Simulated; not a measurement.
**CH3AlCl2···H2: density, localisation and related maps**

```yaml
atoms:
  - { symbol: Al, position_ang: [0.0019, -0.4135, 0.0722] }
  - { symbol: Cl, position_ang: [-0.0011, -0.9063, 2.1183] }
  - { symbol: C, position_ang: [1.6517, -0.0593, -0.8882] }
  - { symbol: H, position_ang: [2.0795, -0.9979, -1.2554] }
  - { symbol: H, position_ang: [1.4877, 0.5845, -1.7554] }
  - { symbol: H, position_ang: [2.4003, 0.4074, -0.2437] }
  - { symbol: Cl, position_ang: [-1.8660, -0.4111, -0.8938] }
  - { symbol: H, position_ang: [-0.2344, 2.6430, 0.6348] }
  - { symbol: H, position_ang: [-0.0950, 2.3935, 1.3255] }
```

These are results of RHF/def2-SVP, not measurements.

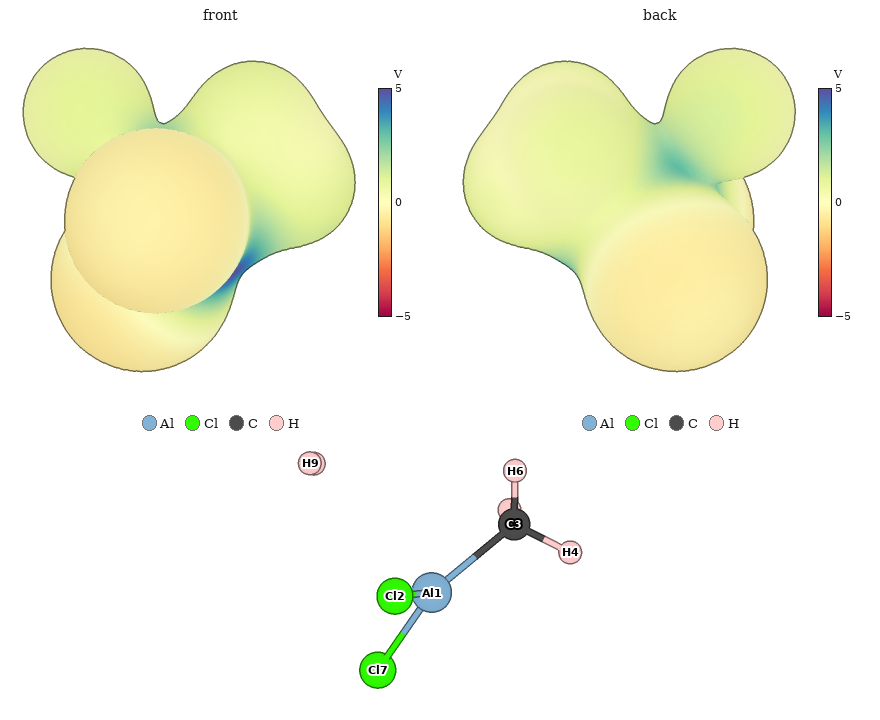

Figure 1. The electrostatic potential painted on the density surface at 0.002 e/bohr³, seen from the front and from behind; the colour scale runs from red (negative) to blue (positive). The bare structure is drawn below in the same view.

**Where is the surface potential most negative and most positive?**

The most negative region (about −0.7 V, or −16 kcal/mol for a unit charge) lies over Cl2 and Cl7, the most positive (about +4.3 V, or +99 kcal/mol for a unit charge) over Al1.

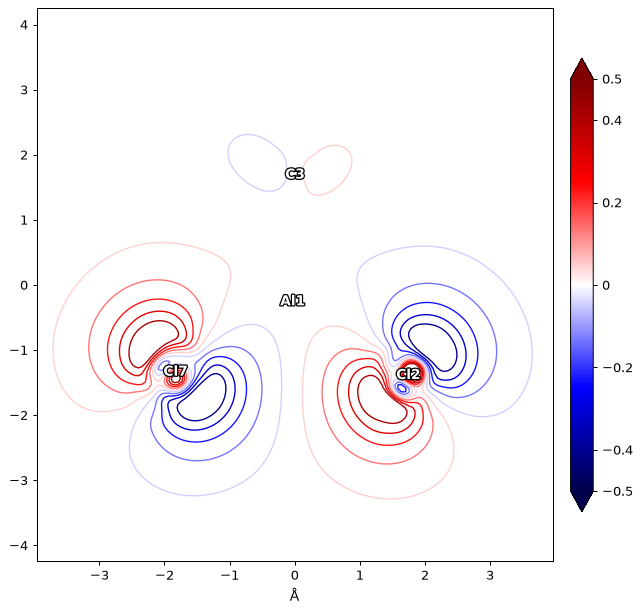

Figure 2. The HOMO−1 on the plane of atoms Cl2, Al1 and C3 (values in Å⁻³ᐟ²; the overall sign is arbitrary).

**Where does this orbital lie, and at what energy?**

By Hirshfeld shares it lies mainly on Cl2 (about 50 %) and Cl7 (about 45 %); largely a combination of lone pairs on Cl2 and Cl7. Its energy is −12.26 eV.

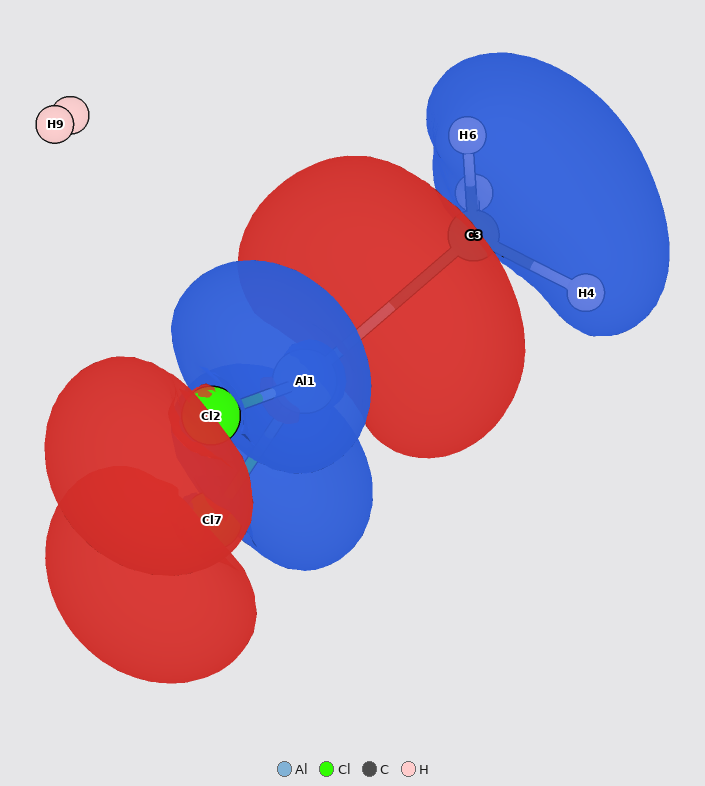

Figure 3. The HOMO at ±0.08 Å⁻³ᐟ² (blue and red are the two phases), seen across its widest extent.

**Where does this orbital lie, and at what energy?**

It lies mainly on C3 (about 35 %), Cl7 (about 20 %), Cl2 (about 20 %) and Al1 (about 15 %). Its energy is −11.94 eV.

Run time: the run behind this (9 atoms in its input) took 13 s of wall time on one thread of Intel Xeon Platinum 8488C (Sapphire Rapids), with a peak memory of 0.19 GiB. Launch command: `dft run input.yaml --threads 1 --pin off --max-ram 2048MiB --backend cpu --events-out ev --progress --plain --runs-dir out`. The host was shared with other jobs. The program was a development build.
